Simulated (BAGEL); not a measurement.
# CH8BNSi (SMILES BN(C)[SiH3]) at HF/6-31G(d) (density fitting with cc-pvqz-jkfit, spherical functions)

What is the vertical singlet–triplet gap of CH8BNSi at HF/6-31G* (density fitting with cc-pvqz-jkfit, spherical functions)? 

Program for the calculation: BAGEL 1.2.2.

2 further runs of the same task are left out: 2 set aside as unsound or not needed.

## 1. Starting point

CH8BNSi has 12 atoms, charge 0, and is taken as a singlet. SMILES: `BN(C)[SiH3]`. Geometry: relaxed at PBE0-D4/def2-TZVP.

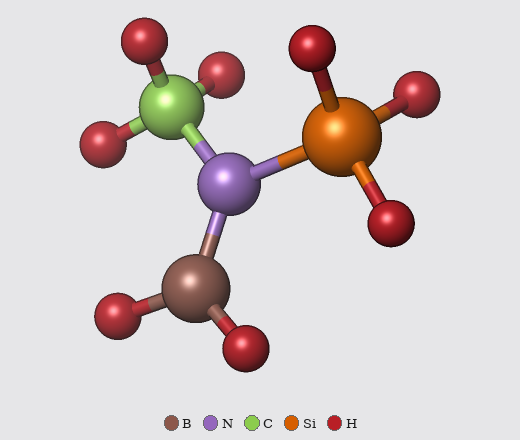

The structure, seen from a chosen angle (boron brown, nitrogen purple, carbon green, silicon orange, hydrogen red).

## 2. A single-point energy at HF/6-31G(d) (density fitting with cc-pvqz-jkfit, spherical functions)

The input, input.json:

```json
{ "bagel": [

{
  "title": "molecule",
  "basis": "6-31gs.json",
  "df_basis": "cc-pvqz-jkfit",
  "angstrom": true,
  "geometry": [
    { "atom": "B", "xyz": [       0.889800,       0.833600,       1.104200 ] },
    { "atom": "N", "xyz": [       0.070800,       0.136300,       0.215000 ] },
    { "atom": "C", "xyz": [      -1.362600,      -0.009500,       0.440600 ] },
    { "atom": "Si", "xyz": [       0.692900,      -0.617800,      -1.237300 ] },
    { "atom": "H", "xyz": [       2.061000,       0.924100,       0.872700 ] },
    { "atom": "H", "xyz": [       0.404800,       1.328800,       2.083400 ] },
    { "atom": "H", "xyz": [      -1.643400,       0.494400,       1.365400 ] },
    { "atom": "H", "xyz": [      -1.938000,       0.428000,      -0.381600 ] },
    { "atom": "H", "xyz": [      -1.644100,      -1.064500,       0.520900 ] },
    { "atom": "H", "xyz": [       0.397600,      -2.076100,      -1.200500 ] },
    { "atom": "H", "xyz": [       2.150200,      -0.383200,      -1.324900 ] },
    { "atom": "H", "xyz": [      -0.002200,      -0.049200,      -2.424100 ] }
  ]
},

{
  "title": "hf",
  "charge": 0
},

{
  "title": "print",
  "file": "orbitals.molden",
  "orbitals": true
}

]}
```

The basis set 6-31G* is read from a file made from the Basis Set Exchange's data (not shown).

Run with:

```
$ BAGEL_NUM_THREADS=1 BAGEL input.json > input.out
```

What it wrote:

```text
* using 1 threads per process

  ===============================================================
  ===============================================================

  *** Geometry ***

  { "atom" : "B", "xyz" : [      1.681478,      1.575276,      2.086636 ] },
  { "atom" : "N", "xyz" : [      0.133793,      0.257570,      0.406291 ] },
  { "atom" : "C", "xyz" : [     -2.574941,     -0.017952,      0.832613 ] },
  { "atom" : "Si", "xyz" : [      1.309391,     -1.167473,     -2.338158 ] },
  { "atom" : "H", "xyz" : [      3.894726,      1.746296,      1.649164 ] },
  { "atom" : "H", "xyz" : [      0.764961,      2.511068,      3.937055 ] },
  { "atom" : "H", "xyz" : [     -3.105576,      0.934281,      2.580232 ] },
  { "atom" : "H", "xyz" : [     -3.662289,      0.808803,     -0.721119 ] },
  { "atom" : "H", "xyz" : [     -3.106899,     -2.011613,      0.984358 ] },
  { "atom" : "H", "xyz" : [      0.751355,     -3.923260,     -2.268616 ] },
  { "atom" : "H", "xyz" : [      4.063289,     -0.724143,     -2.503698 ] },
  { "atom" : "H", "xyz" : [     -0.004157,     -0.092975,     -4.580885 ] },

  Number of auxiliary basis functions:      874

  Since a DF basis is specified, we compute 2- and 3-index integrals:
    o Being stored without compression. Storage requirement is 0.040 GB

  Number of basis functions:       76
  Number of electrons      :       40

    * METHOD: MOLECULE                             1.35

  *** RHF ***

  === Nuclear Repulsion ===
   161.2137846721

      * DIIS with orbital gradients will be used.

  === RHF iteration (6-31gs.json) ===
      0       -410.44755631          0.01893062           0.14
      1       -410.56102310          0.01127735           0.14
      2       -410.60580217          0.00201761           0.14
      3       -410.60786664          0.00031356           0.18
      4       -410.60791358          0.00006113           0.14
      5       -410.60791606          0.00001047           0.14
      6       -410.60791614          0.00000398           0.16
      7       -410.60791615          0.00000124           0.15
      8       -410.60791616          0.00000039           0.15
      9       -410.60791616          0.00000013           0.19
     10       -410.60791616          0.00000004           0.14
     11       -410.60791616          0.00000001           0.14
     12       -410.60791616          0.00000000           0.18
    * SCF iteration converged.

    * Permanent dipole moment:
           (    0.427170,     0.191407,     0.178237) a.u.

    * METHOD: HF                                   2.39

    * METHOD: PRINT                                0.01

  ===============================================================
```

Run time: 4.2 s. Hardware: 1 thread of Intel Xeon Platinum 8259CL at 2.50GHz (Skylake/Cascade Lake), shared host; peak memory 0.17 GiB.

## 3. The triplet, same level

The input, hf.json:

```json
{ "bagel": [

{
  "title": "molecule",
  "basis": "6-31gs.json",
  "df_basis": "cc-pvqz-jkfit",
  "angstrom": true,
  "geometry": [
    { "atom": "B", "xyz": [    0.889800,    0.833600,    1.104200 ] },
    { "atom": "N", "xyz": [    0.070800,    0.136300,    0.215000 ] },
    { "atom": "C", "xyz": [   -1.362600,   -0.009500,    0.440600 ] },
    { "atom": "Si", "xyz": [    0.692900,   -0.617800,   -1.237300 ] },
    { "atom": "H", "xyz": [    2.061000,    0.924100,    0.872700 ] },
    { "atom": "H", "xyz": [    0.404800,    1.328800,    2.083400 ] },
    { "atom": "H", "xyz": [   -1.643400,    0.494400,    1.365400 ] },
    { "atom": "H", "xyz": [   -1.938000,    0.428000,   -0.381600 ] },
    { "atom": "H", "xyz": [   -1.644100,   -1.064500,    0.520900 ] },
    { "atom": "H", "xyz": [    0.397600,   -2.076100,   -1.200500 ] },
    { "atom": "H", "xyz": [    2.150200,   -0.383200,   -1.324900 ] },
    { "atom": "H", "xyz": [   -0.002200,   -0.049200,   -2.424100 ] }
  ]
},
{ "title": "uhf", "nopen": 2 },
{ "title": "print", "file": "orbitals.molden", "orbitals": true }

]}
```

The basis set 6-31G* is read from a file made from the Basis Set Exchange's data (not shown).

Run with:

```
$ BAGEL_NUM_THREADS=1 BAGEL hf.json > hf.out
```

What it wrote:

```text
* using 1 threads per process

  ===============================================================
  ===============================================================

  *** Geometry ***

  { "atom" : "B", "xyz" : [      1.681478,      1.575276,      2.086636 ] },
  { "atom" : "N", "xyz" : [      0.133793,      0.257570,      0.406291 ] },
  { "atom" : "C", "xyz" : [     -2.574941,     -0.017952,      0.832613 ] },
  { "atom" : "Si", "xyz" : [      1.309391,     -1.167473,     -2.338158 ] },
  { "atom" : "H", "xyz" : [      3.894726,      1.746296,      1.649164 ] },
  { "atom" : "H", "xyz" : [      0.764961,      2.511068,      3.937055 ] },
  { "atom" : "H", "xyz" : [     -3.105576,      0.934281,      2.580232 ] },
  { "atom" : "H", "xyz" : [     -3.662289,      0.808803,     -0.721119 ] },
  { "atom" : "H", "xyz" : [     -3.106899,     -2.011613,      0.984358 ] },
  { "atom" : "H", "xyz" : [      0.751355,     -3.923260,     -2.268616 ] },
  { "atom" : "H", "xyz" : [      4.063289,     -0.724143,     -2.503698 ] },
  { "atom" : "H", "xyz" : [     -0.004157,     -0.092975,     -4.580885 ] },

  Number of auxiliary basis functions:      874

  Since a DF basis is specified, we compute 2- and 3-index integrals:
    o Being stored without compression. Storage requirement is 0.040 GB

  Number of basis functions:       76
  Number of electrons      :       40

    * METHOD: MOLECULE                             1.21

  *** Open-shell HF ***

  === Nuclear Repulsion ===
   161.2137846721

      * DIIS with orbital gradients will be used.

  === UHF iteration (6-31gs.json) ===
      0       -410.04102950          0.04469504           0.32
      1       -410.24387237          0.03537496           0.30
      2       -410.34694659          0.02194211           0.34
      3       -410.40250647          0.00353026           0.29
      4       -410.40896277          0.00120918           0.34
      5       -410.40981350          0.00036036           0.32
      6       -410.40998254          0.00007728           0.30
      7       -410.41002498          0.00002785           0.28
      8       -410.41003735          0.00001514           0.29
      9       -410.41004503          0.00000762           0.29
     10       -410.41004773          0.00000364           0.29
     11       -410.41004799          0.00000118           0.29
     12       -410.41004800          0.00000037           0.31
     13       -410.41004800          0.00000013           0.30
     14       -410.41004800          0.00000006           0.29
     15       -410.41004800          0.00000003           0.29
     16       -410.41004800          0.00000002           0.29
     17       -410.41004800          0.00000001           0.29
    * SCF iteration converged.

    * S^2 (UHF) is 2.0238

    * Permanent dipole moment:
           (    1.546776,     1.201350,     1.487420) a.u.

    * METHOD: UHF                                  5.75

    * METHOD: PRINT                                0.01

  ===============================================================
```

It took 7.5 s on 1 thread of Intel Xeon Platinum 8259CL at 2.50GHz (Skylake/Cascade Lake), shared host; peak memory 0.17 GiB.

## 4. Results

At HF/6-31G* (density fitting with cc-pvqz-jkfit, spherical functions):

```
                                        quantity          value
                           singlet: total energy  -410.60792 Eh
                          singlet: dipole moment         1.27 D
                            singlet: HOMO energy      -10.89 eV
                            singlet: LUMO energy        4.04 eV
                          singlet: HOMO–LUMO gap       14.93 eV
                           triplet: total energy  -410.41005 Eh
                          triplet: dipole moment         6.25 D
                                   triplet: ⟨S²⟩          2.024
vertical energy of the triplet above the singlet       5.384 eV
```

At this shape the triplet lies 5.38 eV (124 kcal/mol) above the singlet.
